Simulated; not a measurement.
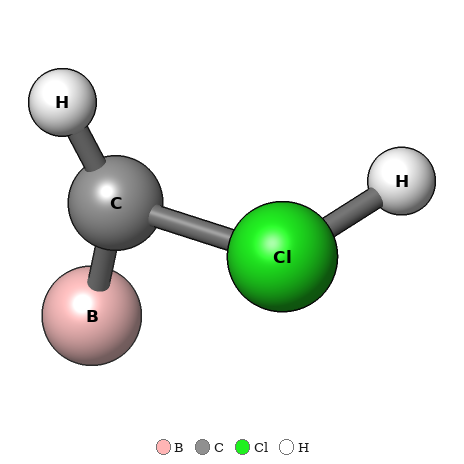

Computed geometry: PBE0-D4/def2-TZVP optimisation. No frequency run is at hand to confirm it as a minimum. Properties computed with RKS PBE0-D4/def2-TZVPP.

Predict the main results.

The species is CH2BCl.
- HOMO energy (Kohn–Sham orbital): −5.46 eV
- LUMO energy (Kohn–Sham orbital): −1.72 eV
- HOMO–LUMO gap: 3.74 eV

The PBE0-D4/def2-TZVPP run behind this (5 atoms in its input) took 1.1 s (wall time) on 2 threads of Arm Neoverse V2. The host was shared, and the program was a development build.
